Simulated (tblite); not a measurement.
Run report: C₅H₁₂N₂Si₂, geometry relaxation (part 1 of 2)

The run: geometry relaxation of C₅H₁₂N₂Si₂, SMILES C#C[SiH2]N(CC)[SiH2]N=C. Method and program: GFN2-xTB geometry optimisation, gas phase (tblite 0.8.0).

It belongs to a series of runs on one base structure; here: Si replaced by C.

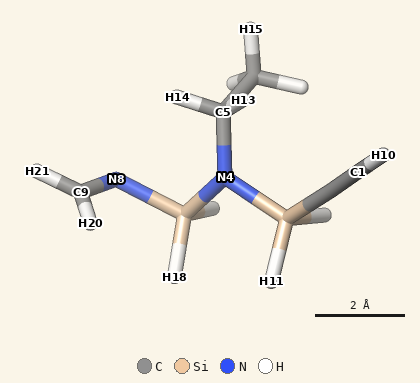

Figure 1. The starting structure (stick view, seen at a tilt; atoms are numbered from 1 in the order of the input).

### The input
```
{"job": {"kind": "relax", "xc": "GFN2-xTB", "basis": "xTB"}, "charge": 0, "multiplicity": 1}
C     -2.655900     2.800900     0.891900
C     -2.045800     2.160100     0.087000
Si    -1.055900     1.136100    -1.134400
N      0.095400     0.182900    -0.336400
C     -0.154000    -0.493200     0.966600
C     -1.088000    -1.704700     0.896800
Si     1.066600    -0.473500    -1.570100
N      2.412100    -1.200100    -0.739000
C      3.327700    -0.404800    -0.328700
H     -3.220300     3.377000     1.605600
H     -0.406300     2.066400    -2.089100
H     -1.992400     0.243600    -1.875900
H     -0.571900     0.230000     1.687800
H      0.801700    -0.806200     1.408300
H     -1.208700    -2.116400     1.905000
H     -0.681300    -2.492200     0.270400
H     -2.076900    -1.430600     0.535300
H      1.608600     0.570700    -2.454600
H      0.322900    -1.519200    -2.294800
H      3.320100     0.699100    -0.450100
H      4.193500    -0.808800     0.204400
```

The first line tells a small driver script what to run in tblite; the rest is the geometry in Å.

Machine: 1 CPU thread, shared host.

Command:
```bash
OMP_NUM_THREADS=1 python <driver script> task.json out
```

### The program's output
```
step      E/eV     max force
  0    -709.13487    2.250
  1    -709.21412    3.198
  2    -709.27927    2.096
  3    -709.30656    1.434
  4    -709.33304    0.376
  5    -709.35813    0.563
  6    -709.39758    0.921
  7    -709.42828    0.698
  8    -709.45649    0.340
  9    -709.48209    0.390
 10    -709.50559    0.550
 11    -709.52592    0.437
 12    -709.54393    0.272
 13    -709.55948    0.278
 14    -709.57405    0.390
 15    -709.58645    0.310
 16    -709.59640    0.276
 17    -709.60627    0.251
 18    -709.61637    0.372
 19    -709.62487    0.319
 20    -709.63071    0.143
 21    -709.63443    0.129
 22    -709.63767    0.161
 23    -709.64151    0.198
 24    -709.64564    0.193
 25    -709.64982    0.187
 26    -709.65397    0.262
 27    -709.65787    0.250
 28    -709.66127    0.154
 29    -709.66405    0.117
 30    -709.66631    0.119
 31    -709.66849    0.154
 32    -709.67082    0.132
 33    -709.67309    0.113
 34    -709.67508    0.094
 35    -709.67673    0.110
 36    -709.67831    0.128
 37    -709.68046    0.133
 38    -709.68331    0.146
 39    -709.68641    0.124
 40    -709.68919    0.099
 41    -709.69160    0.101
 42    -709.69433    0.127
 43    -709.69740    0.139
 44    -709.69791    0.288
 45    -709.70155    0.089
 46    -709.70270    0.082
 47    -709.70398    0.094
 48    -709.70517    0.078
 49    -709.70675    0.074
 50    -709.70791    0.070
 51    -709.70877    0.079
 52    -709.70965    0.090
 53    -709.71063    0.073
 54    -709.71137    0.089
 55    -709.71185    0.059
 56    -709.71222    0.055
 57    -709.71279    0.062
 58    -709.71339    0.079
 59    -709.71408    0.058
 60    -709.71460    0.051
 61    -709.71504    0.060
 62    -709.71545    0.052
 63    -709.71580    0.056
 64    -709.71609    0.040
 65    -709.71635    0.036
 66    -709.71659    0.036
 67    -709.71681    0.031
 68    -709.71700    0.034
 69    -709.71720    0.035
 70    -709.71745    0.039
 71    -709.71772    0.043
 72    -709.71798    0.041
 73    -709.71825    0.038
 74    -709.71860    0.046
 75    -709.71904    0.051
 76    -709.71948    0.043
 77    -709.71980    0.047
 78    -709.72007    0.046
 79    -709.72035    0.045
 80    -709.72063    0.052
 81    -709.72087    0.037
 82    -709.72109    0.036
 83    -709.72130    0.035
 84    -709.72149    0.038
 85    -709.72168    0.033
 86    -709.72184    0.022
 87    -709.72199    0.029
 88    -709.72216    0.047
 89    -709.72234    0.046
 90    -709.72248    0.028
 91    -709.72256    0.018
 92    -709.72262    0.017
 93    -709.72270    0.024
 94    -709.72283    0.030
 95    -709.72297    0.028
 96    -709.72309    0.027
 97    -709.72319    0.026
 98    -709.72326    0.020
 99    -709.72333    0.029
100    -709.72342    0.023
101    -709.72351    0.023
102    -709.72359    0.024
103    -709.72367    0.024
104    -709.72377    0.027
105    -709.72388    0.021
106    -709.72401    0.039
107    -709.72410    0.047
108    -709.72415    0.066
109    -709.72420    0.021
110    -709.72423    0.022
111    -709.72430    0.018
112    -709.72436    0.020
113    -709.72440    0.015
114    -709.72443    0.011
115    -709.72446    0.015
116    -709.72449    0.018
117    -709.72451    0.012
118    -709.72453    0.008
```

### Trajectory as extended XYZ (Å, eV, eV/Å), 11 of the 119 frames kept, from step=0 to step=118
```
21
Properties=species:S:1:pos:R:3:forces:R:3 step=0 energy=-709.13487
C    -2.6559    2.8009    0.8919   -0.7210   0.7040   0.8990
C    -2.0458    2.1601    0.0870    0.6830  -0.6900  -0.6120
Si   -1.0559    1.1361   -1.1344   -1.8650   1.1740  -0.2480
N     0.0954    0.1829   -0.3364   -0.1270  -0.4320   1.8120
C    -0.1540   -0.4932    0.9666    0.1040   0.3960  -0.3220
C    -1.0880   -1.7047    0.8968    0.0360   0.0450   0.2890
Si    1.0666   -0.4735   -1.5701    0.7140  -1.0850  -0.5840
N     2.4121   -1.2001   -0.7390    1.6560   1.4100   0.5750
C     3.3277   -0.4048   -0.3287   -0.8860  -0.9860  -0.2700
H    -3.2203    3.3770    1.6056    0.4360  -0.4300  -0.5680
H    -0.4063    2.0664   -2.0891   -0.1230  -0.1810   0.3020
H    -1.9924    0.2436   -1.8759    0.0700   0.2910   0.0980
H    -0.5719    0.2300    1.6878   -0.0560   0.0430  -0.4880
H     0.8017   -0.8062    1.4083    0.0250  -0.0220  -0.4130
H    -1.2087   -2.1164    1.9050    0.0540   0.1170  -0.1570
H    -0.6813   -2.4922    0.2704    0.0880   0.0890  -0.1400
H    -2.0769   -1.4306    0.5353    0.0860   0.1040  -0.0970
H     1.6086    0.5707   -2.4546   -0.2340  -0.0570   0.0910
H     0.3229   -1.5192   -2.2948    0.3130   0.0700  -0.0140
H     3.3201    0.6991   -0.4501    0.0260  -0.5820  -0.0360
H     4.1935   -0.8088    0.2044   -0.2770   0.0200  -0.1150
21
Properties=species:S:1:pos:R:3:forces:R:3 step=12 energy=-709.54393
C    -2.7051    2.8210    0.9524    0.1110  -0.1330  -0.0660
C    -2.0743    2.1265    0.1963   -0.0880  -0.0510  -0.0320
Si   -1.2113    1.1324   -1.1236   -0.1360   0.2160   0.0380
N     0.0205    0.1314   -0.4151   -0.1860   0.1470  -0.0920
C    -0.1636   -0.4453    0.8998    0.0800   0.0560  -0.1490
C    -1.0740   -1.6631    0.8749    0.0200  -0.0050   0.0350
Si    1.1149   -0.5993   -1.5453   -0.0400   0.1610   0.0030
N     2.5055   -1.2026   -0.6860    0.0430   0.1220   0.0320
C     3.4233   -0.4526   -0.2833   -0.0890  -0.0160   0.1370
H    -3.2388    3.4202    1.6415    0.1100  -0.1090  -0.1110
H    -0.4765    2.0817   -1.9780   -0.1770  -0.0480   0.0450
H    -2.1860    0.3331   -1.9105    0.0820   0.1800   0.1870
H    -0.5784    0.3161    1.5704    0.0400  -0.0280  -0.0570
H     0.8253   -0.7379    1.2558    0.0410  -0.0300   0.2020
H    -1.1789   -2.0693    1.8759   -0.0500  -0.0510   0.0590
H    -0.6370   -2.4211    0.2286   -0.0810  -0.0170  -0.0160
H    -2.0540   -1.3793    0.4964    0.0100  -0.0640  -0.0030
H     1.4540    0.5312   -2.4018    0.1230   0.0330  -0.1680
H     0.5211   -1.6793   -2.3221    0.1170  -0.2130   0.0500
H     3.4483    0.6319   -0.4238    0.0680  -0.0020  -0.0720
H     4.2559   -0.8589    0.2835    0.0020  -0.1490  -0.0220
21
Properties=species:S:1:pos:R:3:forces:R:3 step=24 energy=-709.64564
C    -2.7129    2.7918    1.0017   -0.0060   0.0240   0.0530
C    -2.1195    2.0796    0.2377    0.0410   0.0220  -0.0290
Si   -1.2782    1.1667   -1.1319    0.0340  -0.0570  -0.0350
N    -0.0247    0.1425   -0.4966    0.0070  -0.0320   0.0230
C    -0.1696   -0.4191    0.8369   -0.0410  -0.0120  -0.0200
C    -1.0725   -1.6504    0.8603    0.0400   0.0300  -0.0060
Si    1.1418   -0.5721   -1.5697   -0.1060   0.0070  -0.0610
N     2.4813   -1.1244   -0.6179   -0.0700   0.0680  -0.0590
C     3.4718   -0.4712   -0.2378    0.0540  -0.0070   0.1290
H    -3.2205    3.4052    1.6885   -0.0240  -0.0180   0.0710
H    -0.6171    2.1591   -1.9825   -0.0150  -0.0070  -0.0410
H    -2.3266    0.4304   -1.8575    0.0220  -0.0410  -0.0100
H    -0.5936    0.3511    1.4925    0.0560  -0.0500  -0.0240
H     0.8236   -0.6940    1.2128   -0.1070   0.0600  -0.0330
H    -1.1600   -2.0447    1.8719   -0.0030   0.0650  -0.0440
H    -0.6490   -2.4237    0.2219   -0.0560   0.0320  -0.0100
H    -2.0629   -1.3813    0.4936    0.0550  -0.0700   0.0220
H     1.4604    0.4848   -2.5336   -0.0210  -0.0330   0.0150
H     0.7464   -1.8246   -2.2237   -0.0650   0.0570   0.0070
H     3.6391    0.5949   -0.4186    0.0520  -0.0350  -0.0670
H     4.2338   -0.9837    0.3378    0.1540  -0.0030   0.1170
21
Properties=species:S:1:pos:R:3:forces:R:3 step=35 energy=-709.67673
C    -2.6914    2.7660    1.0523   -0.0080  -0.0260  -0.0190
C    -2.1105    2.1145    0.2254    0.0060  -0.0240   0.0210
Si   -1.3027    1.1790   -1.1558   -0.0090  -0.0070   0.0010
N    -0.0449    0.1577   -0.5320    0.0190   0.0390   0.0110
C    -0.1917   -0.4020    0.7987   -0.0250   0.0010   0.0030
C    -1.0794   -1.6431    0.8433   -0.0020   0.0070  -0.0070
Si    1.1523   -0.5494   -1.5717    0.0030  -0.0050  -0.0010
N     2.4721   -1.0434   -0.5612    0.0440   0.0680  -0.0250
C     3.5235   -0.4782   -0.1995   -0.0680  -0.0270   0.0270
H    -3.2042    3.3318    1.7778    0.0430  -0.0230   0.0140
H    -0.6920    2.1604   -2.0517    0.0490   0.0060  -0.0400
H    -2.3471    0.4067   -1.8425   -0.0660  -0.0350  -0.0210
H    -0.6150    0.3692    1.4495   -0.0160  -0.0200   0.0400
H     0.8020   -0.6636    1.1742   -0.0380   0.0110   0.0170
H    -1.1406   -2.0082    1.8663   -0.0190  -0.0270  -0.0270
H    -0.6685   -2.4260    0.2099    0.0540   0.0270   0.0210
H    -2.0828   -1.4132    0.4901    0.0170   0.0700   0.0200
H     1.4350    0.4542   -2.5965    0.0160   0.0460   0.0150
H     0.7335   -1.8186   -2.1742    0.0370  -0.0180   0.0090
H     3.8308    0.5398   -0.4666   -0.0260  -0.0780  -0.0730
H     4.2129   -1.0166    0.4502   -0.0120   0.0140   0.0150
21
Properties=species:S:1:pos:R:3:forces:R:3 step=47 energy=-709.70398
C    -2.6526    2.6880    1.0917    0.0330  -0.0100   0.0030
C    -2.1067    2.0961    0.1994   -0.0310   0.0130   0.0280
Si   -1.3359    1.1616   -1.1997   -0.0140  -0.0010  -0.0340
N    -0.0592    0.1934   -0.5358    0.0190   0.0190  -0.0200
C    -0.2171   -0.3578    0.7980    0.0110   0.0210  -0.0040
C    -1.0829   -1.6099    0.8209   -0.0210  -0.0170  -0.0050
Si    1.1540   -0.5081   -1.5610    0.0300   0.0050   0.0020
N     2.4302   -0.9663   -0.4923    0.0130   0.0150   0.0510
C     3.5426   -0.4994   -0.1862    0.0180   0.0350   0.0190
H    -3.1112    3.2084    1.8829   -0.0150   0.0170   0.0100
H    -0.7204    2.0939   -2.1484   -0.0430  -0.0130   0.0210
H    -2.4083    0.3720   -1.8339    0.0300  -0.0030  -0.0060
H    -0.6649    0.4027    1.4438   -0.0120   0.0310  -0.0050
H     0.7737   -0.5998    1.1871    0.0150  -0.0010   0.0330
H    -1.1543   -2.0004    1.8322    0.0000  -0.0120   0.0310
H    -0.6483   -2.3692    0.1776    0.0190  -0.0350  -0.0130
H    -2.0822   -1.3786    0.4621   -0.0450   0.0130  -0.0160
H     1.4211    0.5016   -2.5875    0.0200  -0.0360   0.0150
H     0.7783   -1.8084   -2.1266    0.0200   0.0270  -0.0470
H     4.0088    0.3890   -0.6296   -0.0580  -0.0670  -0.0310
H     4.1264   -0.9920    0.5914    0.0100  -0.0020  -0.0310
21
Properties=species:S:1:pos:R:3:forces:R:3 step=59 energy=-709.71408
C    -2.6351    2.6686    1.1134    0.0050  -0.0030  -0.0090
C    -2.1248    2.0775    0.1997   -0.0040   0.0100   0.0000
Si   -1.3533    1.1511   -1.2067   -0.0030  -0.0250  -0.0230
N    -0.0622    0.2046   -0.5361   -0.0160  -0.0010   0.0170
C    -0.2333   -0.3391    0.8015   -0.0030   0.0070   0.0070
C    -1.0913   -1.5978    0.8163    0.0010   0.0010  -0.0230
Si    1.1673   -0.4949   -1.5403    0.0010   0.0140   0.0250
N     2.4036   -0.9542   -0.4241    0.0300   0.0090  -0.0120
C     3.5449   -0.5167   -0.1893    0.0550   0.0190  -0.0050
H    -3.0767    3.1879    1.9153   -0.0060   0.0070   0.0020
H    -0.7644    2.0856   -2.1671   -0.0090   0.0050   0.0140
H    -2.4044    0.3346   -1.8403    0.0020   0.0000   0.0050
H    -0.6981    0.4250    1.4309    0.0020   0.0060   0.0120
H     0.7516   -0.5729    1.2107    0.0050   0.0190   0.0010
H    -1.1686   -1.9959    1.8258   -0.0100   0.0250  -0.0190
H    -0.6413   -2.3489    0.1726   -0.0050  -0.0340   0.0030
H    -2.0873   -1.3684    0.4444   -0.0240  -0.0250   0.0160
H     1.4720    0.5086   -2.5591    0.0260   0.0370   0.0060
H     0.8238   -1.7773   -2.1608   -0.0180  -0.0310  -0.0010
H     4.0316    0.3023   -0.7287   -0.0200  -0.0070  -0.0270
H     4.1369   -0.9626    0.6079   -0.0090  -0.0340   0.0110
```

Cost: the GFN2-xTB geometry optimisation behind this (21 atoms in its input) took 2.1 s of wall time on one thread of Arm Neoverse N1, with a peak memory of 0.18 GiB. The machine was shared, so the time is rough.
